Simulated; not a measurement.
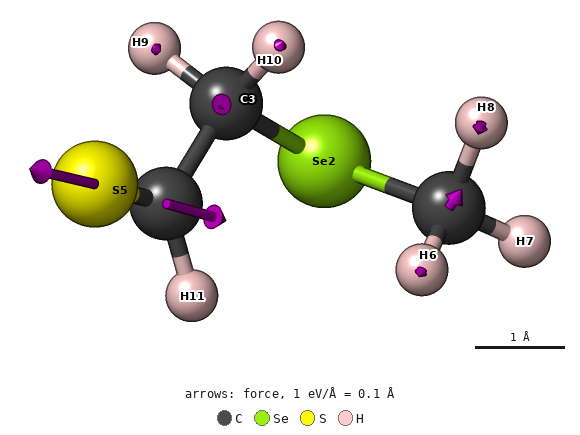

Starting geometry of C₃H₆SSe (coarse preliminary run) with the computed forces as purple arrows. Style: ball-and-stick. Shown at a tilt.

The start comes from a force field.

All numbers below come from RKS PBE-D4/def2-SVP. (force threshold 0.03 eV/Å; at most 200 steps)

**What follows when this structure is relaxed?**

It isn't relaxed: the largest force vector, on the S atom, is 12.71 eV/Å. The final displacements have little in common with the starting forces (cosine between the two patterns −0.20). The largest move after the best rigid fit is that of the S atom, 1.50 Å. By element the largest moves are S 1.50 Å, H 1.15 Å, C 0.21 Å, Se 0.09 Å. Among the contacts that change: C–S 1.444 → 1.641 Å, C–H 1.171 → 1.106 Å, C–Se 1.907 → 1.953 Å, C–H 1.145 → 1.109 Å. Bond angles that change, for instance: Se–C–C 110.9° → 103.8°, C–C–H 107.3° → 113.4°, C–Se–C 92.8° → 97.4°. Among other motions, groups turn about C–C by about 80°. Over 17 geometry steps the energy falls by 36.4 kcal/mol. The largest force component goes from 13 to 0.021 eV/Å.

Run time: the run behind this (11 atoms in its input) took 28 s on 4 threads of Arm Neoverse V1. The command was `dft run in.yaml --threads 4 --pin off --events-out ev --progress --plain --max-ram 10444MiB`. The host was shared, so the time is rough. The program was a development build.
